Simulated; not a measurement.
# C$_{2}$H$_{7}$BSi: nudged elastic band (part 2 of 2)

Continued. System: C$_{2}$H$_{7}$BSi. Method: RKS PBE/6-31G*. It belongs to a series of runs on one base structure; here: band between the two ends.

Geometry of the input (Å):
```
Si -0.9237  1.5353  -0.7964
B  -0.0033  -0.0066  0.0617
C  0.3105  -0.9349  1.2602
C  0.9737  -1.2012  -0.0990
H  -1.7624  1.0265  -1.9387
H  -1.8185  2.3493  0.0948
H  0.1007  2.4670  -1.3867
H  -0.4560  -1.6373  1.6145
H  0.9378  -0.5619  2.0809
H  0.6559  -2.0835  -0.6709
H  2.0505  -1.0096  -0.1999
```

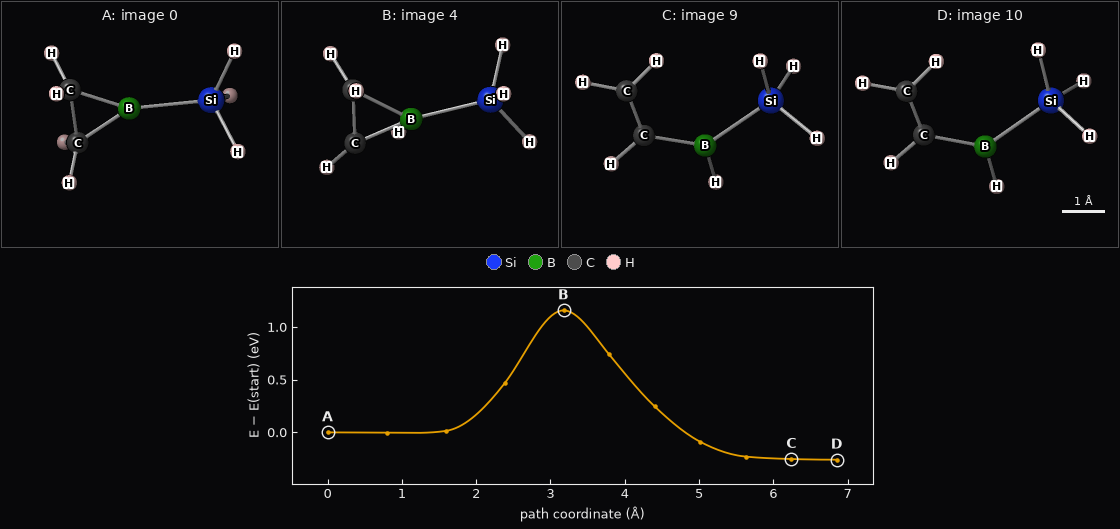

Figure 1. Images of the last band (counted from 0; ball-and-stick, seen at a tilt) above the energy along the path; the line is a cubic interpolation that uses the forces. The highest image is number 4, 1.158 eV above the start and 1.418 eV above the end (the climbing image); the end lies 0.259 eV below the start. The path is 6.86 Å long. The band converged in 22 iterations.

```
Total energy: -10729.99945947 eV, -394.3202070807 hartree
Atom 0 at    -0.847770     1.401158    -0.834013 Å, force     0.003757    -0.005451    -0.000354 eV/Å
Atom 1 at     0.306601    -0.060088    -0.154474 Å, force    -0.001402     0.005091     0.000909 eV/Å
Atom 2 at     0.176824    -1.042178     1.209112 Å, force     0.003603    -0.003340     0.000136 eV/Å
Atom 3 at     1.355159    -0.941989     0.384256 Å, force    -0.003111     0.001882     0.002448 eV/Å
Atom 4 at    -2.168389     0.842709    -1.284492 Å, force    -0.000017     0.002830     0.001388 eV/Å
Atom 5 at    -1.124546     2.390775     0.263150 Å, force    -0.002655     0.000422    -0.001764 eV/Å
Atom 6 at    -0.252065     2.146389    -1.994968 Å, force    -0.000590     0.001415     0.001546 eV/Å
Atom 7 at    -0.422330    -1.960066     1.316604 Å, force    -0.000240     0.000352     0.000096 eV/Å
Atom 8 at     0.148405    -0.380572     2.083668 Å, force     0.000046     0.001045    -0.001318 eV/Å
Atom 9 at     0.730352    -0.834471    -1.056971 Å, force     0.000175    -0.003145    -0.003343 eV/Å
Atom 10 at     2.163159    -1.618566     0.088626 Å, force     0.000434    -0.001101     0.000254 eV/Å
Dipole moment:     0.150031    -0.275441     0.026534 e Å
this run last wrote the band of iteration 22 to [file]
```

### The last band as extended XYZ (Å, eV, eV/Å)
```
11
Properties=species:S:1:pos:R:3:forces:R:3 image=0 energy=-10731.15786
Si   -0.9237    1.5353   -0.7964    0.0015  -0.0033   0.0075
B    -0.0033   -0.0066    0.0617    0.0017  -0.0038  -0.0026
C     0.3105   -0.9349    1.2602   -0.0012   0.0007   0.0014
C     0.9737   -1.2012   -0.0990   -0.0005   0.0006  -0.0042
H    -1.7624    1.0265   -1.9387   -0.0031  -0.0007  -0.0039
H    -1.8185    2.3493    0.0948    0.0022  -0.0016   0.0001
H     0.1007    2.4670   -1.3867    0.0025   0.0034  -0.0027
H    -0.4560   -1.6373    1.6145   -0.0012  -0.0012   0.0002
H     0.9378   -0.5619    2.0809    0.0001   0.0016   0.0030
H     0.6559   -2.0835   -0.6709    0.0003   0.0026   0.0020
H     2.0505   -1.0096   -0.1999   -0.0024   0.0019  -0.0006
11
Properties=species:S:1:pos:R:3:forces:R:3 image=1 energy=-10731.16056
Si   -0.8893    1.5552   -0.7954   -0.0004  -0.0004   0.0014
B     0.0422    0.0129    0.0455    0.0014  -0.0011  -0.0017
C     0.2295   -0.9866    1.2146    0.0001   0.0007   0.0006
C     1.0616   -1.1500   -0.0655   -0.0014  -0.0009   0.0003
H    -1.9948    0.9583   -1.6300   -0.0002   0.0007   0.0008
H    -1.5306    2.5127    0.1691    0.0012   0.0003  -0.0003
H    -0.0161    2.3501   -1.7258   -0.0013   0.0003  -0.0013
H    -0.5531   -1.7274    1.4264   -0.0003  -0.0002  -0.0008
H     0.7387   -0.6520    2.1286   -0.0009  -0.0001   0.0001
H     0.8405   -2.0004   -0.7245    0.0013   0.0003   0.0000
H     2.1368   -0.9297   -0.0224    0.0004   0.0004   0.0008
11
Properties=species:S:1:pos:R:3:forces:R:3 image=2 energy=-10731.14455
Si   -0.8793    1.5469   -0.8076    0.0110   0.0097   0.0056
B     0.1219    0.0488    0.0264   -0.0309  -0.0114  -0.0068
C     0.1508   -1.0289    1.1405    0.0203   0.0023  -0.0066
C     1.1637   -1.0924   -0.0134   -0.0154   0.0010   0.0000
H    -2.1780    0.9549   -1.2944   -0.0037   0.0227   0.0015
H    -1.2199    2.6036    0.2058   -0.0208   0.0263  -0.0117
H    -0.2244    2.2155   -1.9828    0.0046   0.0131   0.0103
H    -0.6372   -1.7884    1.2276   -0.0168   0.0154  -0.0107
H     0.5417   -0.7238    2.1211    0.0301  -0.0368   0.0018
H     0.9955   -1.8333   -0.8068    0.0295  -0.1154   0.0195
H     2.2306   -0.9598    0.2039   -0.0079   0.0732  -0.0028
11
Properties=species:S:1:pos:R:3:forces:R:3 image=3 energy=-10730.69295
Si   -0.8646    1.4712   -0.8467   -0.0151   0.0799  -0.0198
B     0.2113    0.0704    0.0395   -0.1172   0.1527   0.2447
C     0.1286   -1.0338    1.1473   -0.0711   0.0013  -0.0823
C     1.2490   -1.0110    0.1158   -0.1147  -0.0656  -0.3279
H    -2.1727    0.8748   -1.2904   -0.0087   0.0428  -0.0070
H    -1.1578    2.4714    0.2352   -0.0541   0.0993  -0.0410
H    -0.2486    2.1795   -2.0166    0.0023   0.0471  -0.0223
H    -0.5656   -1.8781    1.2462   -0.1771   0.0998  -0.0863
H     0.3693   -0.5706    2.1173    0.2773  -0.2363   0.0408
H     0.8290   -1.2876   -0.9015    0.1224  -0.5605   0.1912
H     2.2875   -1.3432    0.1745    0.1559   0.3394   0.1099
11
Properties=species:S:1:pos:R:3:forces:R:3 image=4 energy=-10729.99943
Si   -0.8478    1.4012   -0.8340    0.0038  -0.0055  -0.0004
B     0.3066   -0.0601   -0.1545   -0.0014   0.0051   0.0009
C     0.1768   -1.0422    1.2091    0.0036  -0.0033   0.0001
C     1.3552   -0.9420    0.3843   -0.0031   0.0019   0.0024
H    -2.1684    0.8427   -1.2845    0.0000   0.0028   0.0014
H    -1.1245    2.3908    0.2631   -0.0027   0.0004  -0.0018
H    -0.2521    2.1464   -1.9950   -0.0006   0.0014   0.0015
H    -0.4223   -1.9601    1.3166   -0.0002   0.0004   0.0001
H     0.1484   -0.3806    2.0837    0.0000   0.0010  -0.0013
H     0.7304   -0.8345   -1.0570    0.0002  -0.0031  -0.0033
H     2.1632   -1.6186    0.0886    0.0004  -0.0011   0.0003
11
Properties=species:S:1:pos:R:3:forces:R:3 image=5 energy=-10730.41696
Si   -0.8239    1.3885   -0.7769    0.0480  -0.0161   0.0909
B     0.4587   -0.0887   -0.3454    0.2258  -0.0346  -0.2807
C     0.2470   -1.0775    1.3082    0.0937  -0.0721   0.1385
C     1.3654   -0.9150    0.5031    0.0115   0.0390   0.1788
H    -2.1405    0.8170   -1.2372    0.0538  -0.0245   0.0597
H    -1.1209    2.3944    0.2982   -0.0032   0.0027   0.0640
H    -0.2654    2.1330   -1.9622   -0.0025   0.0033   0.0719
H    -0.2694   -2.0321    1.4904    0.2202  -0.1234   0.2371
H    -0.0746   -0.2473    1.9409   -0.3565   0.1819  -0.2186
H     0.6306   -0.7375   -1.3558   -0.1350   0.1548  -0.4482
H     2.0584   -1.6918    0.1571   -0.1559  -0.1110   0.1065
11
Properties=species:S:1:pos:R:3:forces:R:3 image=6 energy=-10730.91074
Si   -0.7725    1.4054   -0.7750    0.0502   0.0183   0.0140
B     0.5413   -0.1027   -0.5410    0.0917  -0.0031  -0.2217
C     0.2606   -1.0893    1.4201    0.0216  -0.0330   0.1144
C     1.2578   -0.9265    0.4997   -0.1185  -0.0020  -0.0025
H    -2.0990    0.8246   -1.2007    0.0495  -0.0019   0.0377
H    -1.0549    2.3847    0.3308    0.0422  -0.0282   0.0623
H    -0.2748    2.1807   -1.9645   -0.0176   0.0811   0.0269
H    -0.0605   -2.0648    1.8077    0.2507  -0.0607   0.3329
H    -0.3031   -0.2255    1.7861   -0.2759  -0.0047  -0.1828
H     0.6189   -0.7033   -1.5893    0.0097   0.0659  -0.2750
H     1.9516   -1.7402    0.2466   -0.1036  -0.0317   0.0938
11
Properties=species:S:1:pos:R:3:forces:R:3 image=7 energy=-10731.24671
Si   -0.7311    1.4085   -0.8143    0.0123   0.0075  -0.0167
B     0.5436   -0.1572   -0.7018    0.0092  -0.0256  -0.1164
C     0.2355   -1.0828    1.5058   -0.0082  -0.0045   0.0513
C     1.0962   -0.9796    0.4593   -0.1118  -0.0324  -0.0243
H    -2.0816    0.8600   -1.2063    0.0112   0.0139  -0.0024
H    -0.9581    2.3155    0.3655    0.0504  -0.0559   0.0424
H    -0.2889    2.2643   -1.9690   -0.0088   0.0663   0.0145
H     0.1721   -1.9717    2.1454    0.1569   0.0474   0.2038
H    -0.4923   -0.2889    1.7121   -0.1264  -0.0616  -0.0507
H     0.7173   -0.6602   -1.7889    0.0700   0.0466  -0.1346
H     1.8528   -1.7646    0.3126   -0.0548  -0.0017   0.0333
11
Properties=species:S:1:pos:R:3:forces:R:3 image=8 energy=-10731.38797
Si   -0.7175    1.3697   -0.8606    0.0066  -0.0179  -0.0046
B     0.5191   -0.2387   -0.8307   -0.0256  -0.0178  -0.0194
C     0.2108   -1.0278    1.5590    0.0354   0.0518   0.0298
C     0.9217   -1.0702    0.4031   -0.0298  -0.0381  -0.0032
H    -2.0886    0.9113   -1.2944    0.0010   0.0069  -0.0140
H    -0.9048    2.1186    0.4323    0.0029  -0.0225   0.0107
H    -0.2653    2.3634   -1.8954    0.0023   0.0201   0.0179
H     0.3665   -1.7391    2.3808    0.0155   0.0175   0.0158
H    -0.5758   -0.2789    1.7168   -0.0208  -0.0172  -0.0105
H     0.8995   -0.6201   -1.9145    0.0263   0.0179  -0.0196
H     1.6998   -1.8451    0.3242   -0.0138  -0.0007  -0.0029
11
Properties=species:S:1:pos:R:3:forces:R:3 image=9 energy=-10731.41094
Si   -0.7327    1.3330   -0.8781    0.0033   0.0015  -0.0003
B     0.4737   -0.2969   -0.8618   -0.0267  -0.0168  -0.0060
C     0.2609   -0.9504    1.5951    0.0138   0.0134   0.0047
C     0.8372   -1.1397    0.3802    0.0077   0.0059   0.0054
H    -2.0278    0.9860   -1.5688    0.0042  -0.0006  -0.0097
H    -1.1021    1.9176    0.4601   -0.0066  -0.0077   0.0024
H    -0.1124    2.4412   -1.6860    0.0046   0.0050   0.0066
H     0.4717   -1.5923    2.4607   -0.0003  -0.0009  -0.0003
H    -0.4578   -0.1388    1.7638    0.0017  -0.0007  -0.0001
H     0.9042   -0.6428   -1.9390    0.0064   0.0065   0.0006
H     1.5505   -1.9738    0.2942   -0.0081  -0.0057  -0.0033
11
Properties=species:S:1:pos:R:3:forces:R:3 image=10 energy=-10731.41722
Si   -0.7605    1.3076   -0.8944    0.0012   0.0010  -0.0020
B     0.4174   -0.3418   -0.8701   -0.0052  -0.0053   0.0073
C     0.3236   -0.8950    1.6222    0.0018  -0.0031  -0.0033
C     0.7774   -1.1828    0.3750    0.0027   0.0045  -0.0024
H    -1.9106    1.1023   -1.8462    0.0050   0.0001   0.0037
H    -1.3545    1.7426    0.4198    0.0000   0.0009  -0.0002
H     0.0212    2.4807   -1.4279   -0.0032  -0.0039   0.0005
H     0.5846   -1.4966    2.5030   -0.0024   0.0014   0.0021
H    -0.3334   -0.0358    1.8044   -0.0003   0.0008   0.0001
H     0.8678   -0.6756   -1.9428    0.0035   0.0002  -0.0019
H     1.4323   -2.0626    0.2776   -0.0031   0.0033  -0.0039
```

### Key numbers

| quantity | value |
| --- | --- |
| outcome | converged |
| highest image above the start | 1.158 eV |
| highest image above the end | 1.418 eV |
| hardware | 1 thread of Arm Neoverse V1, 24 GiB of memory available, shared host |
| wall time | 9.1 min |
| peak memory | 0.15 GiB |

### Remarks

Whether the highest image is a saddle point, and of what order, was not checked.
